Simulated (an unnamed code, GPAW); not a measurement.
## STM contrast on a 6-layer slab of Mo(100)

What would a tunnelling microscope show on a 6-layer slab of Mo(100)?

Calculated with GPAW 26.7.0 and the unnamed code; unnamed-code plane waves; slab in vacuum with a dipole correction, relaxation; PAW set soft_1, in the first sound run; inputs show where later runs differ.

## Step 1: The starting structure

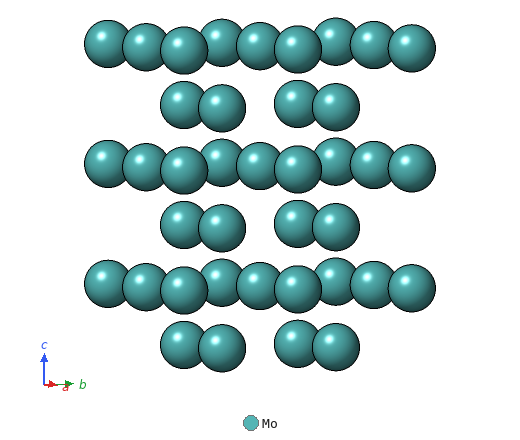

Start, viewed from the side, with the c axis up; molybdenum teal. 2×2×1 cells are drawn. Some periodic images of atoms are drawn too.

The cell holds 6 atoms: 6 Mo. Cell: a = 3.150 Å, b = 3.150 Å, c = 21.875 Å, α = 90.0°, β = 90.0°, γ = 90.0°. Vacuum lies along c.

## Step 2: Relaxation

The atoms are relaxed first, since the surface dipole, and with it the work function, follows the positions of the outer layers. The lowest 3 atoms are held at bulk positions and keep their forces.

File input.yaml:

```yaml
crystal:
  lattice:
    - [3.15, 0.0, 0.0]
    - [0.0, 3.15, 0.0]
    - [0.0, 0.0, 21.875]
  atoms:
    - { symbol: Mo, position: [0.5, 0.5, 0.32] }
    - { symbol: Mo, position: [0.0, 0.0, 0.392] }
    - { symbol: Mo, position: [0.5, 0.5, 0.464] }
    - { symbol: Mo, position: [0.0, 0.0, 0.536] }
    - { symbol: Mo, position: [0.5, 0.5, 0.608] }
    - { symbol: Mo, position: [0.0, 0.0, 0.68] }
kpoints:
  mp_grid: { grid: [10, 10, 1] }
hamiltonian:
  xc: pbe
  pseudopotentials: { kind: paw, paw: { folder: soft_1 } }
scf:
  occupations: { method: fermi_dirac, width: 0.1 }
efield:
  axis: 3
  dipole_correction: true
  ramp_width: 0.05
relax:
  f_tol: 0.02
  max_steps: 60
  constraints: [{ sites: [0, 1, 2] }]
output:
  write_potential: true
  write_density: true
  volumetric_format: npy
```

On the command line:

```
> dft run input.yaml --threads 4 --pin off --max-ram 8192MiB --backend cpu --events-out ev --progress --plain --runs-dir out
```

Numbers of over 12 decimals in the logs are rounded to 6 here.

Output:

```text
Engine: dft, x86_64-unknown-linux-gnu
Pseudopotentials: kind: paw
Pseudopotential: Mo, paw, valence charge 14, recommended cutoff 420 eV (normal), soft_1/Mo.paw
Functional definition: PBE
  parameter kappa = 0.804
  parameter beta = 0.066725
  exchange = pbe_x(kappa = kappa, mu = beta*pi^2/3)
  correlation = pbe_c(beta = beta)
Crystal: 6 atoms, lattice volume = 217.055 Å³
Basis set: ecut = 420 eV, 4289 PW (Γ), exchange–correlation on 48×48×300 points (8 copies of the dense FFT grid, shifted against one another)
Bands: 51, of which v1, the nominal top of the filled ones, is band 42 counted from 1 (41 counted from 0)
Symmetry: 8 space group operations
k-points: 21 of 100
Non-local potential: Mo, projectors of the file, l = 0: 3, l = 1: 2, l = 2: 2, l = 3: 1
PAW form: soft (Blöchl's): semilocal exchange-correlation on the pseudo side does not see the compensation charge
PAW one-centre angular grid: Mo, 590 points (default); XC on 64 Gauss nodes
Initial density: superposition of atomic densities (neutral atoms: chi_scale 0, normalization atom)
Initial wavefunctions: pseudopotential atomic-orbital guess
Functional: x = pbe(κ = 0.804, μ = 0.219515), c = pbe(β = 0.066725)
SCF iter   1: F=—  HF=-29738.034686 eV  |F-HF|=—  |Δ(HF+E_count)|=         —  Δρ=7.51e-2  dr2=6.13e1  ethr=3.10e-3  p=0.000 e·Å  D=6.41e-14 V/Å  ΔV_dip=-0.00 eV  dr2_dipole=1.21e-7  V_vac-E_F(+/−)=6.03/6.03 eV  ⟨swp⟩=9.0  Hψ=4980  notcnv=0
efield: sawtooth ramp at fractional position 0.9750 (placed from the atoms, in the widest stretch of the axis that holds none; the zero of the levels goes with the place), width 0.0500; the density the first Hamiltonian is built on has a dipole p = 0.000 e·Å; the dipole correction subtracts the counter field D = 6.41e-14 V/Å, which shifts the + side's vacuum level by -0.00 eV against the − side's; the planar-averaged density in the ramp window peaks in size at 1.2e-6 e/Å³
preconditioner: auto → LDOS  [metal: Δε(μ)=0.078 eV  Ē_g=4.360 eV  σ=0.100 eV  W_gap=0.19  n_scr=52 (ndim 8)  ℏωp=15.1 eV  f_vac=0.473  D(μ)=4.97/eV (n_scr^D=26)  β→1.0]
SCF iter   2: F=—  HF=-29735.476044 eV  |F-HF|=—  |Δ(HF+E_count)|=    2.56e0  Δρ=5.85e-2  dr2=5.51e1  ethr=3.10e-3  p=-0.000 e·Å  D=-8.89e-6 V/Å  ΔV_dip=0.00 eV  dr2_dipole=4.98e-7  V_vac-E_F(+/−)=2.46/2.46 eV  ⟨swp⟩=4.8  Hψ=3058  notcnv=0
SCF iter   3: F=—  HF=-29732.242748 eV  |F-HF|=—  |Δ(HF+E_count)|=    3.23e0  Δρ=1.12e-2  dr2=1.53e0  ethr=3.10e-3  p=-0.000 e·Å  D=-1.07e-5 V/Å  ΔV_dip=0.00 eV  dr2_dipole=2.31e-7  V_vac-E_F(+/−)=4.36/4.36 eV  ⟨swp⟩=4.0  Hψ=2692  notcnv=0
SCF iter   4: F=—  HF=-29732.163404 eV  |F-HF|=—  |Δ(HF+E_count)|=   7.93e-2  Δρ=3.49e-3  dr2=3.42e-2  ethr=1.82e-3  p=-0.000 e·Å  D=-1.42e-6 V/Å  ΔV_dip=0.00 eV  dr2_dipole=5.30e-9  V_vac-E_F(+/−)=4.03/4.03 eV  ⟨swp⟩=2.1  Hψ=1356  notcnv=0
SCF iter   5: F=—  HF=-29732.155685 eV  |F-HF|=—  |Δ(HF+E_count)|=   7.72e-3  Δρ=1.17e-3  dr2=8.53e-3  ethr=4.07e-5  p=-0.000 e·Å  D=-8.97e-6 V/Å  ΔV_dip=0.00 eV  dr2_dipole=7.51e-9  V_vac-E_F(+/−)=3.95/3.95 eV  ⟨swp⟩=3.9  Hψ=2489  notcnv=0
SCF iter   6: F=—  HF=-29732.156046 eV  |F-HF|=—  |Δ(HF+E_count)|=   3.61e-4  Δρ=6.51e-4  dr2=2.43e-3  ethr=1.02e-5  p=-0.000 e·Å  D=-3.18e-6 V/Å  ΔV_dip=0.00 eV  dr2_dipole=5.53e-13  V_vac-E_F(+/−)=3.95/3.95 eV  ⟨swp⟩=2.0  Hψ=1397  notcnv=0
SCF iter   7: F=—  HF=-29732.156087 eV  |F-HF|=—  |Δ(HF+E_count)|=   4.04e-5  Δρ=1.66e-4  dr2=2.01e-4  ethr=2.90e-6  p=-0.000 e·Å  D=-1.12e-6 V/Å  ΔV_dip=0.00 eV  dr2_dipole=1.80e-10  V_vac-E_F(+/−)=3.94/3.94 eV  ⟨swp⟩=2.0  Hψ=1372  notcnv=0
SCF iter   8: F=—  HF=-29732.156112 eV  |F-HF|=—  |Δ(HF+E_count)|=   2.49e-5  Δρ=6.38e-5  dr2=2.22e-5  ethr=2.40e-7  p=-0.000 e·Å  D=-9.52e-7 V/Å  ΔV_dip=0.00 eV  dr2_dipole=8.08e-11  V_vac-E_F(+/−)=3.94/3.94 eV  ⟨swp⟩=2.1  Hψ=1471  notcnv=0
SCF iter   9: F=-29732.156115 eV  HF=-29732.156115 eV  |F-HF|=1.83e-8  |Δ(HF+E_count)|=   3.41e-6  Δρ=1.64e-5  dr2=1.15e-6  ethr=1.19e-8  p=-0.000 e·Å  D=-3.43e-7 V/Å  ΔV_dip=0.00 eV  dr2_dipole=1.19e-11  V_vac-E_F(+/−)=3.93/3.93 eV  ⟨swp⟩=13.0  Hψ=9924  notcnv=0
SCF 1 converged in 9 iterations: F = -29732.156115 eV  dr2 = 1.15e-6
  greatest PAW one-centre occupation: 0.999 electrons in one spin orbital (limit 2), on the Mo atom at site 1 (counted from 0), in its partial waves of l = 0
relax step   1: F+E_penalty+E_count = -29732.15611504 eV  Δ(F+E_penalty+E_count) = +0.000e0 eV  max|allowed force component| = 1.467e0 eV/Å  Δτ_max = 0.0000 Å  (9 SCF iters, dr2 threshold 1.00e-5 eV, accepted)
Initial density: handed on by an earlier stage of this run
Initial wavefunctions: those handed on with the density
iter 1 solved again at ethr=2.06e-3 eV; its pass at ethr=3.10e-3 eV (dr2=1.73e0 eV) is discarded
SCF iter   1: F=—  HF=-29732.258622 eV  |F-HF|=—  |Δ(HF+E_count)|=         —  Δρ=1.25e-2  dr2=2.01e0  ethr=2.06e-3  p=-0.000 e·Å  D=-5.70e-8 V/Å  ΔV_dip=0.00 eV  dr2_dipole=9.22e-1  V_vac-E_F(+/−)=4.01/4.01 eV  ⟨swp⟩=1.0  Hψ=4016  notcnv=0
efield: sawtooth ramp at fractional position 0.9750 (handed on by an earlier solve), width 0.0500; the density the first Hamiltonian is built on has a dipole p = -0.000 e·Å; the dipole correction subtracts the counter field D = -5.70e-8 V/Å, which shifts the + side's vacuum level by +0.00 eV against the − side's; the planar-averaged density in the ramp window peaks in size at 6.0e-6 e/Å³
preconditioner: auto → LDOS  [metal: Δε(μ)=0.048 eV  Ē_g=3.813 eV  σ=0.100 eV  W_gap=0.12  n_scr=52 (ndim 8)  ℏωp=15.1 eV  f_vac=0.488  D(μ)=6.24/eV (n_scr^D=42)  β→1.0]
SCF iter   2: F=—  HF=-29732.238796 eV  |F-HF|=—  |Δ(HF+E_count)|=   1.98e-2  Δρ=7.59e-3  dr2=3.51e-1  ethr=2.06e-3  p=-0.001 e·Å  D=-9.79e-4 V/Å  ΔV_dip=0.02 eV  dr2_dipole=4.86e-3  V_vac-E_F(+/−)=3.93/3.91 eV  ⟨swp⟩=2.5  Hψ=2003  notcnv=0
SCF iter   3: F=—  HF=-29732.217859 eV  |F-HF|=—  |Δ(HF+E_count)|=   2.09e-2  Δρ=4.62e-3  dr2=1.21e-1  ethr=4.18e-4  p=-0.001 e·Å  D=-1.04e-3 V/Å  ΔV_dip=0.02 eV  dr2_dipole=5.07e-4  V_vac-E_F(+/−)=3.96/3.94 eV  ⟨swp⟩=2.6  Hψ=1874  notcnv=0
SCF iter   4: F=—  HF=-29732.205807 eV  |F-HF|=—  |Δ(HF+E_count)|=   1.21e-2  Δρ=6.41e-4  dr2=2.57e-3  ethr=1.44e-4  p=-0.001 e·Å  D=-8.60e-4 V/Å  ΔV_dip=0.02 eV  dr2_dipole=1.22e-4  V_vac-E_F(+/−)=3.95/3.93 eV  ⟨swp⟩=2.2  Hψ=1544  notcnv=0
SCF iter   5: F=—  HF=-29732.205446 eV  |F-HF|=—  |Δ(HF+E_count)|=   3.61e-4  Δρ=3.27e-4  dr2=5.71e-4  ethr=3.06e-6  p=-0.001 e·Å  D=-4.51e-4 V/Å  ΔV_dip=0.01 eV  dr2_dipole=2.36e-5  V_vac-E_F(+/−)=3.94/3.93 eV  ⟨swp⟩=2.0  Hψ=1521  notcnv=0
[...]
iter 1 solved again at ethr=2.64e-3 eV; its pass at ethr=3.10e-3 eV (dr2=2.21e0 eV) is discarded
SCF iter   1: F=—  HF=-29732.337041 eV  |F-HF|=—  |Δ(HF+E_count)|=         —  Δρ=9.38e-3  dr2=2.08e0  ethr=2.64e-3  p=-0.000 e·Å  D=-2.17e-4 V/Å  ΔV_dip=0.00 eV  dr2_dipole=1.07e0  V_vac-E_F(+/−)=3.89/3.88 eV  ⟨swp⟩=1.1  Hψ=3421  notcnv=0
efield: sawtooth ramp at fractional position 0.9750 (handed on by an earlier solve), width 0.0500; the density the first Hamiltonian is built on has a dipole p = -0.000 e·Å; the dipole correction subtracts the counter field D = -2.17e-4 V/Å, which shifts the + side's vacuum level by +0.00 eV against the − side's; the planar-averaged density in the ramp window peaks in size at 6.6e-6 e/Å³
preconditioner: auto → LDOS  [metal: Δε(μ)=0.031 eV  Ē_g=3.791 eV  σ=0.100 eV  W_gap=0.08  n_scr=52 (ndim 8)  ℏωp=15.1 eV  f_vac=0.488  D(μ)=6.53/eV (n_scr^D=52)  β→1.0]
SCF iter   2: F=—  HF=-29732.304827 eV  |F-HF|=—  |Δ(HF+E_count)|=   3.22e-2  Δρ=2.61e-3  dr2=3.66e-2  ethr=2.48e-3  p=0.005 e·Å  D=3.79e-3 V/Å  ΔV_dip=-0.08 eV  dr2_dipole=5.40e-3  V_vac-E_F(+/−)=3.84/3.92 eV  ⟨swp⟩=1.4  Hψ=1080  notcnv=0
SCF iter   3: F=—  HF=-29732.304255 eV  |F-HF|=—  |Δ(HF+E_count)|=   5.72e-4  Δρ=2.92e-3  dr2=3.70e-2  ethr=4.36e-5  p=0.004 e·Å  D=3.01e-3 V/Å  ΔV_dip=-0.07 eV  dr2_dipole=5.67e-5  V_vac-E_F(+/−)=3.86/3.92 eV  ⟨swp⟩=3.0  Hψ=2286  notcnv=0
SCF iter   4: F=—  HF=-29732.298963 eV  |F-HF|=—  |Δ(HF+E_count)|=   5.29e-3  Δρ=3.80e-4  dr2=7.19e-4  ethr=4.36e-5  p=0.004 e·Å  D=2.95e-3 V/Å  ΔV_dip=-0.06 eV  dr2_dipole=1.61e-6  V_vac-E_F(+/−)=3.86/3.92 eV  ⟨swp⟩=2.0  Hψ=1457  notcnv=0
SCF iter   5: F=-29732.298899 eV  HF=-29732.298907 eV  |F-HF|=8.20e-6  |Δ(HF+E_count)|=   5.61e-5  Δρ=8.71e-5  dr2=2.64e-5  ethr=1.19e-7  p=0.003 e·Å  D=2.65e-3 V/Å  ΔV_dip=-0.06 eV  dr2_dipole=6.39e-6  V_vac-E_F(+/−)=3.87/3.92 eV  ⟨swp⟩=12.5  Hψ=11244  notcnv=0
SCF 3 converged in 5 iterations: F = -29732.298899 eV  dr2 = 2.64e-5
relax step   3: F+E_penalty+E_count = -29732.29889903 eV  Δ(F+E_penalty+E_count) = -9.350e-2 eV  max|allowed force component| = 1.586e-1 eV/Å  Δτ_max = 0.0961 Å  (5 SCF iters, dr2 threshold 1.00e-4 eV, accepted)
[...]
relax step   4: F+E_penalty+E_count = -29732.30075710 eV  Δ(F+E_penalty+E_count) = -1.858e-3 eV  max|allowed force component| = 1.065e-1 eV/Å  Δτ_max = 0.0614 Å  (8 SCF iters, dr2 threshold 1.57e-6 eV, accepted)
[...]
relax step   5: F+E_penalty+E_count = -29732.30245013 eV  Δ(F+E_penalty+E_count) = -1.693e-3 eV  max|allowed force component| = 4.130e-3 eV/Å  Δτ_max = 0.0243 Å  (7 SCF iters, dr2 threshold 7.09e-7 eV, accepted)
iter 1 solved again at ethr=2.87e-10 eV; its pass at ethr=3.10e-3 eV (dr2=2.41e-7 eV) is discarded
SCF iter   1: F=—  HF=-29732.302435 eV  |F-HF|=—  |Δ(HF+E_count)|=         —  Δρ=6.25e-6  dr2=2.41e-7  ethr=2.87e-10  p=0.003 e·Å  D=2.09e-3 V/Å  ΔV_dip=-0.05 eV  dr2_dipole=1.14e-8  V_vac-E_F(+/−)=3.88/3.92 eV  ⟨swp⟩=1.2  Hψ=2650  notcnv=0
efield: sawtooth ramp at fractional position 0.9750 (handed on by an earlier solve), width 0.0500; the density the first Hamiltonian is built on has a dipole p = 0.003 e·Å; the dipole correction subtracts the counter field D = 2.09e-3 V/Å, which shifts the + side's vacuum level by -0.05 eV against the − side's; the planar-averaged density in the ramp window peaks in size at 7.0e-6 e/Å³
preconditioner: auto → LDOS  [metal: Δε(μ)=0.027 eV  Ē_g=3.768 eV  σ=0.100 eV  W_gap=0.07  n_scr=52 (ndim 8)  ℏωp=15.1 eV  f_vac=0.485  D(μ)=6.51/eV (n_scr^D=52)  β→1.0]
SCF iter   2: F=—  HF=-29732.302450 eV  |F-HF|=—  |Δ(HF+E_count)|=   1.55e-5  Δρ=7.68e-6  dr2=3.66e-7  ethr=2.87e-10  p=0.002 e·Å  D=2.06e-3 V/Å  ΔV_dip=-0.04 eV  dr2_dipole=3.06e-13  V_vac-E_F(+/−)=3.88/3.92 eV  ⟨swp⟩=2.0  Hψ=1811  notcnv=0
SCF iter   3: F=-29732.302450 eV  HF=-29732.302450 eV  |F-HF|=3.11e-8  |Δ(HF+E_count)|=   3.24e-8  Δρ=2.40e-6  dr2=3.84e-8  ethr=1.19e-10  p=0.002 e·Å  D=2.05e-3 V/Å  ΔV_dip=-0.04 eV  dr2_dipole=1.04e-10  V_vac-E_F(+/−)=3.88/3.92 eV  ⟨swp⟩=9.0  Hψ=8256  notcnv=0
SCF 6 converged in 3 iterations: F = -29732.302450 eV  dr2 = 3.84e-8
relax step   6: F+E_penalty+E_count = -29732.30245026 eV  Δ(F+E_penalty+E_count) = -1.325e-7 eV  max|allowed force component| = 4.011e-3 eV/Å  Δτ_max = 0.0000 Å  (3 SCF iters, accepted)
NSCF: frozen V_eff on 21 k-points
the band table was solved once a step of the walk had ended and its energy, with any forces and stress, was formed, with the checks that follow a solve (5052 applications of the Hamiltonian). They found nothing against the state; the energy, forces and stress were not computed again (output.eigenvalues in the input reference)
WARN: The output density's exchange-correlation potential varies sharply where the density is thin. Do not read a vacuum level from v_tot or v_xc, or from such a field of the output density. On a cell that repeats whose density bears no net charge and no dipole along the vacuum's axis use v_es (v_loc + v_h of the components); under efield.dipole_correction with no amplitude use v_es + v_field, which holds any externa [...]
SCF converged after 3 iterations
Free energy (F): -29732.302450 eV
Harris-Foulkes:  -29732.302450 eV  (|F-HF|=3.11e-8)
Internal energy: -29732.090121 eV  (E = F + TS)
E sigma→0 (E₀):  -29732.196286 eV
Entropy (-TS):   -0.212329 eV (-35.388 meV/atom)
Fermi energy:    6.906665 eV
Dipole field:    D = 0.002036 V/Å  (p = 0.002443 e·Å, saw-weighted, corrected)
Work function:   Φ+ = 3.8772 eV   Φ− = 3.9218 eV
Levels:          The Fermi level and band energies are counted from a zero that moves with the ramp; work functions are not
--- Per-component energies (eV) ---
  E_band       = -1492.501443
  E_kinetic    = 2526.843681
  E_local      = -82116.368303  (includes V_loc(G=0)·N_el)
  E_nonlocal   = 894.630911
  E_hartree    = 39736.949200
  E_xc         = -1052.051862
  E_vxc        = -1310.989344  (∫ρ·V_xc dr)
  E_paw        = -19272.283782  (= ΣΔE_a)
  E_vpaw       = -960.549602  (= ΣTr[D̂ρ^β])
  E_aug_tail   = 0.000291  (compensation charges beyond the density's cutoff)
  E_efield     = 0.000002  (sawtooth field / dipole correction)
  E_vefield    = 0.003355  (∫n·V_field dr)
  E_ewald      = 29550.189742
  E_smearing   = -0.212329  (= −TS)
  E_closure    = -0.000000  (closes the sum)
  Σ components = -29732.302450   (vs F -29732.302450, Δ=0.00e0)
--- Forces (eV/Å), atoms counted from 1 ---
  atom   1  Mo     0.00000000    -0.00000000     1.49990138
  atom   2  Mo    -0.00000000    -0.00000000    -1.62053893
  atom   3  Mo     0.00000000     0.00000000     0.12708347
  atom   4  Mo    -0.00000000     0.00000000    -0.00401119
  atom   5  Mo    -0.00000000     0.00000000    -0.00375429
  atom   6  Mo     0.00000000     0.00000000     0.00136456
  max |Σ_I F_I| component: 4.50e-5 eV/Å
--- Band table (eV; the first three rows and the last of 21) ---
  k-point 0: bands = [... 38 lower, 5.9826, 6.4274, 6.5162, 6.5162, 6.8408, 6.9140, 7.2518, 7.3792, ... 5 higher]
  k-point 1: bands = [... 38 lower, 6.1434, 6.3185, 6.4479, 6.7191, 6.8840, 6.9691, 7.1275, 7.4791, ... 5 higher]
  k-point 2: bands = [... 38 lower, 5.8617, 6.1466, 6.3367, 6.8056, 6.9323, 7.2407, 7.6310, 7.7132, ... 5 higher]
  k-point 20: bands = [... 38 lower, 6.7867, 6.7867, 8.4255, 8.5038, 8.9594, 8.9856, 8.9856, 9.0035, ... 5 higher]
--- Relaxed structure (6 steps of the walk, 6 accepted, 0 SCFs on fresh bases) ---
  F+E_penalty+E_count = -29732.30245026 eV   max|allowed force component| = 4.011e-3 eV/Å
  atoms:
    - { symbol: Mo, position: [0.500000, 0.500000, 0.32] }
    - { symbol: Mo, position: [0.0, 0.0, 0.392000] }
    - { symbol: Mo, position: [0.500000, 0.500000, 0.464] }
    - { symbol: Mo, position: [-1.1235300727829422e-18, 0.0, 0.535167] }
    - { symbol: Mo, position: [0.500000, 0.500000, 0.610008] }
    - { symbol: Mo, position: [-8.833235101162393e-18, 0, 0.673453] }
```

Run time: 18 s. Hardware: 4 threads of AMD EPYC 9R14 (Zen 4), shared host; peak memory 0.77 GiB.

The steps of the relaxation:

```tsv
step	energy less that of the first step (eV)	largest force component (eV/Å)
1	0.0000	1.4668
2	-0.0493	1.3711
3	-0.1428	0.1586
4	-0.1446	0.1065
5	-0.1463	0.0041
6	-0.1463	0.0040
```

The run keeps the 8 symmetry operations that it works with, so distortions that break them were not tested.

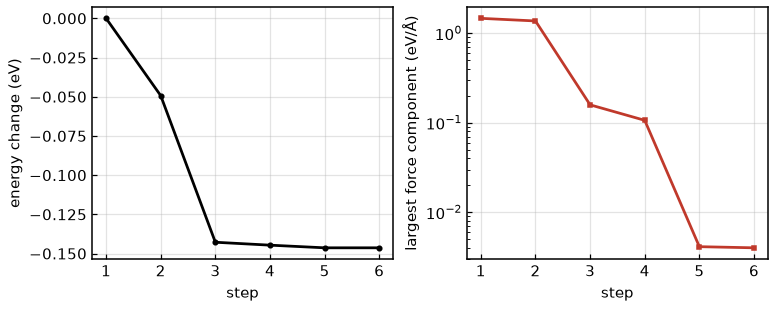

Energy and largest force along the relaxation.

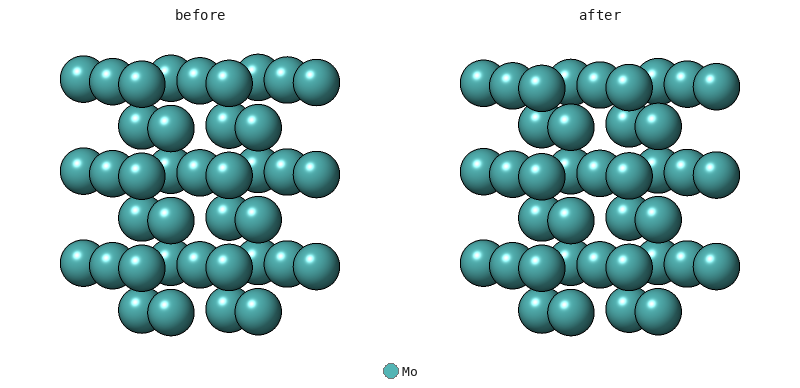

The structure before and after the relaxation, drawn at the same scale.

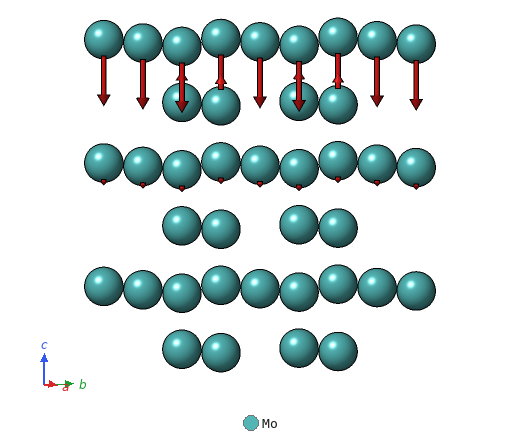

Displacements in the relaxation, exaggerated; the longest in the cell stands for 0.14 Å. 2×2×1 cells are drawn. Some periodic images of atoms are drawn too.

The atoms that moved most (Å):

```tsv
atom	dx	dy	dz	length
Mo6	0.000	0.000	-0.143	0.143
Mo5	0.000	0.000	0.044	0.044
Mo4	0.000	0.000	-0.018	0.018
```

The relaxed structure:

```
Mo
1.0
     3.15000    0.00000    0.00000
     0.00000    3.15000    0.00000
     0.00000    0.00000   21.87500
Mo
6
Direct
  0.50000 0.50000 0.32000
  0.00000 0.00000 0.39200
  0.50000 0.50000 0.46400
  0.00000 0.00000 0.53517
  0.50000 0.50000 0.61001
  0.00000 0.00000 0.67345
```

This step gave:

```
free energy             : -29732.3025 eV
smearing term TS        : 0.2123 eV
symmetry operations     : 8
upper work function     : 3.877 eV
lower work function     : 3.922 eV
dipole along the normal : 0.002443 e·Å
dipole field            : 0.002036 V/Å
vacuum level above      : 10.78 eV
vacuum level below      : 10.83 eV
```

The electrostatic potential energy of an electron (with the applied field's), less the Fermi level, planar mean oscillates, so the rows of the table below give means over windows of 1.6 Å about each position, cut where the curve ends. Its maxima inside the range that stand out by 2 % of the span (Å: eV): 7.7: -8.54, 9.3: -9.01, 10.9: -9.13, 12.5: -7.90, 14.0: -12.2. Its minima: 7.0: -15.2, 8.6: -15.7, 10.2: -15.7, 11.7: -15.6, 13.4: -15.9, 14.7: -15.6.

Table of electrostatic potential energy of an electron (with the applied field's), less the Fermi level, planar mean by z; means over each step:

```tsv
z (Å)	electrostatic potential energy of an electron (with the applied field's), less the Fermi level, planar mean (eV)
0.80	3.92
2.40	3.92
4.00	3.83
5.60	1.01
7.20	-11.6
8.80	-12.4
10.40	-12.5
12.00	-12.0
13.60	-13.7
15.20	-8.33
16.80	3.26
18.40	3.86
20.00	3.88
21.60	3.88
```

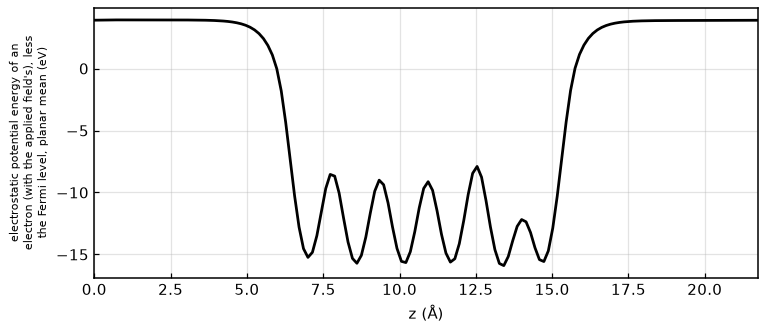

Electrostatic potential energy of an electron (with the applied field's), less the Fermi level, planar mean, plotted against z.

(Continued in part 2 of 2.)

[Logs are printed without paths, hosts, clocks, repeated set-up lines and the standing remarks that a program may print on its own settings, such as how far it seeks lower states.]

[Hosts, paths, dates, database ids (printed as entryN), source tags and the programs' standing remarks are cut or masked in the printed files.]
